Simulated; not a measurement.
**Quasiparticle gap of Ge3H (hydrogen-terminated (001) film, symmetric dihydride, 12 layers)**

Wanted: the fundamental gap of Ge3H (hydrogen-terminated (001) film, symmetric dihydride, 12 layers) with a many-body correction, and what it costs.

Method: HSE06, then G0W0 on it, plane waves, PAW, in the unnamed code.

### Step 1. Starting point

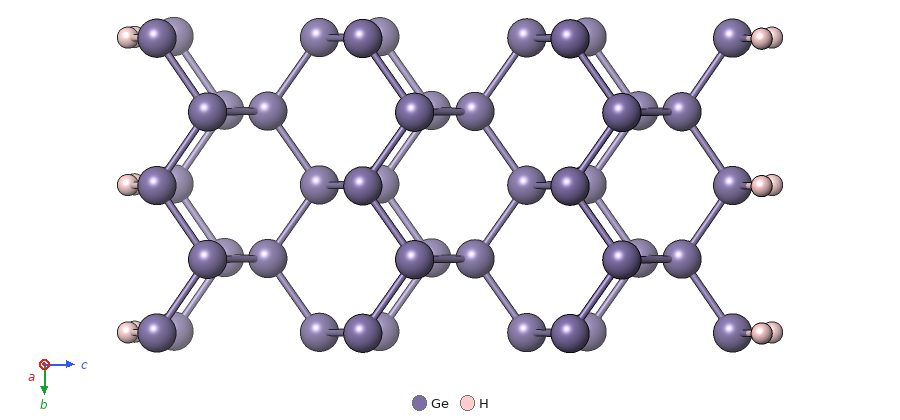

Start, viewed from the side, with the c axis across the page; germanium purple, hydrogen pink. 1×2×1 cells are drawn. Some periodic images of atoms are drawn too.

The cell holds 16 atoms: 12 Ge and 4 H. Its edges and angles: a = 4.001 Å, b = 4.001 Å, c = 57.900 Å, α = 90.0°, β = 90.0°, γ = 90.0°. It derives from Ge. Vacuum lies along c.

The structure was relaxed with PBEsol (ions only). The runs that relaxed it are not among those shown. The Coulomb interaction is cut off across the vacuum.

### Step 2. HSE06 levels on the mesh and at the corners of the zone

HSE06 mixes in a quarter of exact exchange at short range. Exchange couples all pairs of k points, which makes a full band path dear, so levels are read on the mesh and at chosen points.

This step: DFT, HSE06, plane waves, PAW; PAW set soft_1.

Contents of input.yaml:

```yaml
crystal:
  lattice:
    - [4.000810168, 0.0, 0.0]
    - [0.0, 4.000810168, 0.0]
    - [0.0, 0.0, 57.9]
  atoms:
    - { symbol: Ge, position: [0.0, 0.0, 0.366173649] }
    - { symbol: Ge, position: [1.0, 0.5, 0.3900647098] }
    - { symbol: Ge, position: [0.5, 0.5, 0.4144551672] }
    - { symbol: Ge, position: [0.5, 1.0, 0.4388543151] }
    - { symbol: Ge, position: [0.0, 0.0, 0.4633043648] }
    - { symbol: Ge, position: [1.0, 0.5, 0.4877660113] }
    - { symbol: Ge, position: [0.5, 0.5, 0.5122339887] }
    - { symbol: Ge, position: [0.5, 1.0, 0.5366956352] }
    - { symbol: Ge, position: [0.0, 0.0, 0.5611456849] }
    - { symbol: Ge, position: [1.0, 0.5, 0.5855448328] }
    - { symbol: Ge, position: [0.5, 0.5, 0.6099352902] }
    - { symbol: Ge, position: [0.5, 1.0, 0.633826351] }
    - { symbol: H, position: [0.3048298095, 1.0, 0.3500164872] }
    - { symbol: H, position: [0.6951701905, 1.0, 0.3500164872] }
    - { symbol: H, position: [0.1951701905, 1.0, 0.6499835128] }
    - { symbol: H, position: [0.8048298095, 0.0, 0.6499835128] }
  periodic: [true, true, false]
kpoints:
  mp_grid: { grid: [6, 6, 1] }
  band_path:
    path: [[0.0, 0.0, 0.0], [0.5, 0.0, 0.0], [0.5, 0.5, 0.0], [0.0, 0.5, 0.0]]
    npoints: 1
hamiltonian:
  xc: hse06
  pseudopotentials: { kind: paw, paw: { folder: soft_1 } }
scf:
  occupations: { method: fixed }
  n_extra_bands: 9
output:
  eigenvalues: true
```

Started as:

```console
dft run input.yaml --threads 3 --pin off --max-ram 92160MiB --backend cuda --events-out ev --progress --plain --runs-dir out --devices 1 --max-vram 13GiB
```

Numbers of over 12 decimals in the logs are rounded to 6 here.

The program printed:

```text
scf.n_extra_bands = 9 over 86 filled bands (N_el = 172.0): the run solves 95 bands
GPUs: using 1 of 1 available (devices: 1).
Engine: dft, x86_64-unknown-linux-gnu
Pseudopotentials: kind: paw
Pseudopotential: Ge, paw, valence charge 14, recommended cutoff 420 eV (normal), soft_1/Ge.paw
Pseudopotential: H, paw, valence charge 1, recommended cutoff 420 eV (normal), soft_1/H.paw
Functional definition: HSE06
  parameter a = 0.25
  parameter omega = 0.11/bohr
  exchange = pbe_x - a*pbe_x_sr(omega) + a*exact_x_sr(omega)
  correlation = pbe_c
davidson cushion auto → on  (no smearing: the cushion is to keep the highest requested band from converging to the state above it; pin scf.eigensolver.cushion to override)
device memory: the entry about to start is reckoned to put 6.4 GiB on a device that reports 35.8 GiB free (of which the cap on the GPU budget leaves the run 13.0 GiB)
GPU FFT provider: cuFFT
GPU libraries: cuBLAS 13.8.2, cuFFT 12.4.0, cuSOLVER 12.3.4
Crystal: 16 atoms, lattice volume = 926.775 Å³
Basis set: ecut = 420 eV, 18137 PW (Γ)
Bands: 95, of which v1, the nominal top of the filled ones, is band 86 counted from 1 (85 counted from 0)
Symmetry: 8 space group operations
Space group: Pmma (ITA 51), of the structure as read, at distance tolerance 9.7e-5 Å
k-points: 16 of 36
Non-local potential: Ge, projectors of the file, l = 0: 2, l = 1: 2, l = 2: 3, l = 3: 1
Non-local potential: H, projectors of the file, l = 0: 2, l = 1: 1
PAW form: soft (Blöchl's): semilocal exchange-correlation on the pseudo side does not see the compensation charge
PAW frozen core: Ge, regenerated for the run's functional, and the local potential with it (the file was generated under x = pbe(κ = 0.804, μ = 0.219515), c = pbe(β = 0.066725))
PAW one-centre angular grid: Ge, 590 points (default); XC on 64 Gauss nodes
PAW one-centre angular grid: H, 110 points (default); XC on 64 Gauss nodes
Initial density: superposition of atomic densities (neutral atoms: chi_scale 0, normalization atom)
Initial wavefunctions: pseudopotential atomic-orbital guess
GPU buffer pool allocated for 291600 grid points (all kernels)
GPU transforms: local potential and band sums: pruned to the plane-wave sphere, on 27×27×400
Functional: x = pbe(κ = 0.804, μ = 0.219515), c = pbe(β = 0.066725), warm-up for x = pbe(κ = 0.804, μ = 0.219515) + 0.25 (exact − pbe) at short range (hse, ω = 0.207870 Å⁻¹), c = pbe(β = 0.066725); HSE06 as pw.x's `hse` composes it (authors' and Libxc's form: `xc: wpbeh`)
iter 1 solved again at ethr=3.04e-3 eV; its pass at ethr=1.00e-1 eV (dr2=5.23e0 eV) is discarded
SCF iter   1: F=—  HF=-51603.047533 eV  |F-HF|=—  |Δ(HF+E_count)|=         —  Δρ=2.68e-2  dr2=5.56e0  ethr=3.04e-3  ⟨swp⟩=6.6  Hψ=8300  notcnv=0
preconditioner: auto → none  [insulator: Δε(μ)=0.599 eV  Ē_g=21.049 eV  n_scr=136 (ndim 8)  ℏωp=16.0 eV  f_vac=0.659]
SCF iter   2: F=—  HF=-51602.205511 eV  |F-HF|=—  |Δ(HF+E_count)|=   8.42e-1  Δρ=1.13e-2  dr2=2.68e0  ethr=3.04e-3  ⟨swp⟩=4.8  Hψ=3583  notcnv=0  defer=1
SCF iter   3: F=—  HF=-51606.147120 eV  |F-HF|=—  |Δ(HF+E_count)|=    3.94e0  Δρ=1.41e-2  dr2=8.76e1  ethr=1.56e-3  ⟨swp⟩=9.0  Hψ=4296  notcnv=0  defer=49  recentre
SCF iter   4: F=—  HF=-51602.111172 eV  |F-HF|=—  |Δ(HF+E_count)|=    4.04e0  Δρ=3.91e-3  dr2=2.04e0  ethr=1.56e-3  ⟨swp⟩=6.1  Hψ=3947  notcnv=0  defer=10
SCF iter   5: F=—  HF=-51601.936122 eV  |F-HF|=—  |Δ(HF+E_count)|=   1.75e-1  Δρ=2.45e-3  dr2=3.34e-1  ethr=1.19e-3  ⟨swp⟩=3.2  Hψ=3418  notcnv=0  defer=1
iter 6 solved again at ethr=3.61e-6 eV; its pass at ethr=1.94e-4 eV (dr2=6.20e-3 eV) is discarded
SCF iter   6: F=—  HF=-51601.912181 eV  |F-HF|=—  |Δ(HF+E_count)|=   2.39e-2  Δρ=1.06e-3  dr2=6.60e-3  ethr=3.61e-6  ⟨swp⟩=5.1  Hψ=7465  notcnv=0
SCF iter   7: F=—  HF=-51601.913841 eV  |F-HF|=—  |Δ(HF+E_count)|=   1.66e-3  Δρ=3.10e-4  dr2=1.49e-2  ethr=3.61e-6  ⟨swp⟩=4.0  Hψ=3808  notcnv=0
SCF iter   8: F=—  HF=-51601.912442 eV  |F-HF|=—  |Δ(HF+E_count)|=   1.40e-3  Δρ=9.27e-5  dr2=1.04e-3  ethr=3.61e-6  ⟨swp⟩=3.2  Hψ=3426  notcnv=0
[...]
SCF 1 stopped early in 10 iterations: F = -51601.912340 eV  dr2 = 2.01e-6
  greatest PAW one-centre occupation: 0.998 electrons in one spin orbital (limit 2), on the Ge atom at site 11 (counted from 0), in its partial waves of l = 2
GPU FFT provider: cuFFT
GPU libraries: cuBLAS 13.8.2, cuFFT 12.4.0, cuSOLVER 12.3.4
Initial density: handed on by an earlier stage of this run
Initial wavefunctions: those handed on with the density
GPU buffer pool allocated for 291600 grid points (all kernels)
GPU transforms: local potential and band sums: pruned to the plane-wave sphere, on 27×27×400
Functional: x = pbe(κ = 0.804, μ = 0.219515) + 0.25 (exact − pbe) at short range (hse, ω = 0.207870 Å⁻¹), c = pbe(β = 0.066725); HSE06 as pw.x's `hse` composes it (authors' and Libxc's form: `xc: wpbeh`)
Exchange kernel: α = 0.2500, screened, ω = 0.2079 Å⁻¹, Wigner–Seitz truncation, v(0) = 1046.8284 eV·Å³, q-mesh 6×6×1, nearest image of the exchange supercell L = 24.00 Å, pair-density grid 20×20×240, without the augmentation charges, whose exchange is taken in its separable form by FFT convolution over the k-point mesh (sized by the pseudopotential files, 27×27×400 at the most), smooth part of the exact exchange by density-matrix convolution in up to 16.00 GiB of GPU memory as planned if the GPU has room (build and FFT work areas not counted)
Frozen-core exchange: fock
[...]
preconditioner: auto → none  [insulator: Δε(μ)=1.355 eV  Ē_g=9.050 eV  n_scr=136 (ndim 8)  ℏωp=8.8 eV  f_vac=0.670]
[...]
SCF iter   4: F=—  HF=-51612.736300 eV  |F-HF|=—  |Δ(HF+E_count)|=   6.15e-2  Δρ=6.07e-4  dr2=1.71e-3  ethr=1.17e-8  ⟨swp⟩=8.0  Hψ=8255  notcnv=0
SCF iter   5: F=—  HF=-51612.735485 eV  |F-HF|=—  |Δ(HF+E_count)|=   8.14e-4  Δρ=4.78e-5  dr2=2.62e-4  ethr=1.17e-8  ⟨swp⟩=5.2  Hψ=6516  notcnv=0
SCF iter   6: F=—  HF=-51612.735459 eV  |F-HF|=—  |Δ(HF+E_count)|=   2.69e-5  Δρ=2.17e-5  dr2=2.22e-4  ethr=1.17e-8  ⟨swp⟩=4.6  Hψ=4382  notcnv=0
SCF iter   7: F=—  HF=-51612.736786 eV  |F-HF|=—  |Δ(HF+E_count)|=   1.33e-3  Δρ=8.28e-5  dr2=1.01e-4  ethr=1.17e-8  ⟨swp⟩=6.3  Hψ=6631  notcnv=0
SCF iter   8: F=-51612.736766 eV  HF=-51612.736767 eV  |F-HF|=9.98e-7  |Δ(HF+E_count)|=   1.94e-5  Δρ=8.48e-6  dr2=6.34e-6  ethr=1.17e-8  ⟨swp⟩=4.2  Hψ=4738  notcnv=0
SCF 2 stopped early in 8 iterations: F = -51612.736766 eV  dr2 = 6.34e-6
hybrid outer 1: dexx = +7.226e-2 eV, tail = 4.36e-4 eV
GPU FFT provider: cuFFT
GPU libraries: cuBLAS 13.8.2, cuFFT 12.4.0, cuSOLVER 12.3.4
GPU buffer pool allocated for 291600 grid points (all kernels)
GPU transforms: local potential and band sums: pruned to the plane-wave sphere, on 27×27×400
Exchange kernel: α = 0.2500, screened, ω = 0.2079 Å⁻¹, Wigner–Seitz truncation, v(0) = 1046.8284 eV·Å³, q-mesh 6×6×1, nearest image of the exchange supercell L = 24.00 Å, pair-density grid 20×20×240, without the augmentation charges, whose exchange is taken in its separable form by FFT convolution over the k-point mesh (sized by the pseudopotential files, 27×27×400 at the most), smooth part of the exact exchange by density-matrix convolution in up to 16.00 GiB of GPU memory as planned if the GPU has room (build and FFT work areas not counted)
Frozen-core exchange: fock
SCF iter   1: F=—  HF=-51612.738368 eV  |F-HF|=—  |Δ(HF+E_count)|=         —  Δρ=5.08e-5  dr2=1.32e-5  ethr=1.27e-6  ⟨swp⟩=3.4  Hψ=3512  notcnv=0
preconditioner: auto → none  [insulator: Δε(μ)=1.426 eV  Ē_g=24.159 eV  n_scr=136 (ndim 8)  ℏωp=16.0 eV  f_vac=0.671]
SCF iter   2: F=—  HF=-51612.738378 eV  |F-HF|=—  |Δ(HF+E_count)|=   9.93e-6  Δρ=9.42e-6  dr2=3.17e-6  ethr=7.09e-9  ⟨swp⟩=4.6  Hψ=5980  notcnv=0
SCF iter   3: F=—  HF=-51612.738377 eV  |F-HF|=—  |Δ(HF+E_count)|=   7.17e-7  Δρ=6.27e-6  dr2=1.26e-6  ethr=1.29e-9  ⟨swp⟩=3.7  Hψ=4632  notcnv=0
SCF iter   4: F=—  HF=-51612.738384 eV  |F-HF|=—  |Δ(HF+E_count)|=   6.28e-6  Δρ=4.14e-6  dr2=1.76e-7  ethr=1.52e-10  ⟨swp⟩=6.6  Hψ=5734  notcnv=0
SCF iter   5: F=-51612.738383 eV  HF=-51612.738383 eV  |F-HF|=6.13e-8  |Δ(HF+E_count)|=   5.69e-8  Δρ=1.09e-6  dr2=7.58e-8  ethr=6.58e-11  ⟨swp⟩=4.0  Hψ=3913  notcnv=0
SCF 3 converged in 5 iterations: F = -51612.738383 eV  dr2 = 7.58e-8
hybrid outer 2: dexx = +8.456e-6 eV, tail = 4.13e-7 eV, Δε = 6.31e-3 eV (about 2.86e-4 eV left of the loop's levels)
the search or the solves at the SCF's close seem to have found levels that the self-consistency loop had missed (the run counts 3). By its estimate they hold under 1e-12 electrons; where the run keeps them, the occupations were computed again with them
device memory: the entry about to start is reckoned to put 2.5 GiB on a device that reports 43.9 GiB free (of which the cap on the GPU budget leaves the run 13.0 GiB)
NSCF: frozen V_eff on 4 k-points
hybrid SCF converged: 2 outer / 13 inner (+10 warm-up), last move |dexx| = 8.46e-6 eV, tail = 4.13e-7 eV
Stability not checked: this state was not tested for a lower state beside it, because the functional holds exact exchange (a hybrid, or Hartree-Fock), whose exchange loop this test does not read (fock_operator; see scf.lower_state_search)
Free energy (F): -51612.738384 eV
Frozen-core exchange: fock
Harris-Foulkes:  -51612.738384 eV  (|F-HF|=6.13e-8)
Internal energy: -51612.738384 eV  (E = F + TS)
E sigma→0 (E₀):  -51612.738384 eV
Fermi energy:    -4.726310 eV
--- Per-component energies (eV) ---
  E_band       = -4422.718559
  E_kinetic    = 1157.939117
  E_local      = -1480771.350487  (includes V_loc(G=0)·N_el)
  E_nonlocal   = 2610.086311
  E_hartree    = 738697.413347
  E_xc         = -721.140295
  E_vxc        = -663.480553  (∫ρ·V_xc dr)
  E_exx        = -661.648207  (= α·E_x^exact, valence–valence)
  E_paw        = -23681.055658  (= ΣΔE_a)
  E_vpaw       = -2827.411158  (= ΣTr[D̂ρ^β])
  E_aug_tail   = -0.003554  (compensation charges beyond the density's cutoff)
  E_ewald      = 711761.405452
  E_core_change = -4.384410  (= ΣΔE_core)
  E_smearing   = -0.000000  (= −TS)
  E_closure    = 0.000000  (closes the sum)
  Σ components = -51612.738384   (vs F -51612.738384, Δ=-7.28e-12)
--- Band table (eV; the first three rows and the last of 16) ---
  k-point 0: bands = [... 82 lower, -5.4068, -5.3457, -4.7427, -4.7263, -3.2942, -3.2455, -3.1832, -2.9516, ... 5 higher]
  k-point 1: bands = [... 82 lower, -5.6646, -5.4686, -5.2709, -4.8624, -2.8661, -2.6686, -2.5261, -2.4104, ... 5 higher]
  k-point 2: bands = [... 82 lower, -6.0953, -6.0371, -5.6102, -5.2974, -3.0589, -3.0421, -2.3681, -2.3513, ... 5 higher]
  k-point 15: bands = [... 82 lower, -7.9172, -7.9172, -7.8784, -7.8784, -2.8595, -2.8595, -2.7719, -2.7719, ... 5 higher]
  the weakly bound empty levels are not read free of the cell's end (exact_exchange)
```

Run time: 3.9 min. Hardware: 1 × NVIDIA H100 80GB HBM3 (shared by 6 runs) with 3 threads of AMD EPYC 7R13 (Zen 3), shared host; peak memory 4 GiB.

Reading the cycles: dr2 is the Hartree energy of the density residual (eV), the measure of convergence; HF is the Harris–Foulkes estimate of the energy, which meets the free energy F at convergence.

This step gave:

| Quantity | Value |
| --- | --- |
| gap | 1.426 eV |
| valence top at | Γ |
| conduction bottom at | Y |
| least direct gap | 1.432 eV |
| cell height | 57.9 Å |
| thickness between outer atoms | 17.37 Å |
| ionisation potential (top face) | 4.726 eV |
| electron affinity (top face) | 3.300 eV |
| exact-exchange fraction | 0.25 |

The gap is indirect, with the least direct gap 0.006 eV higher.

[end of part 1 of 2]

[Paths, hosts, dates, memory and timing lines, banners, echoed tables and standing remarks are left out of the program output.]

[Logs are printed without paths, hosts, clocks, repeated set-up lines and the standing remarks that a program may print on its own settings, such as how far it seeks lower states.]

[Runs of the session that timed out or met a known fault of the program may be left out.]

[Cells called generated may have been cut or substituted from an entry of the Crystallography Open Database or the Materials Project.]

[Hosts, paths, dates, database ids (printed as entryN), source tags and the programs' standing remarks are cut or masked in the printed files.]
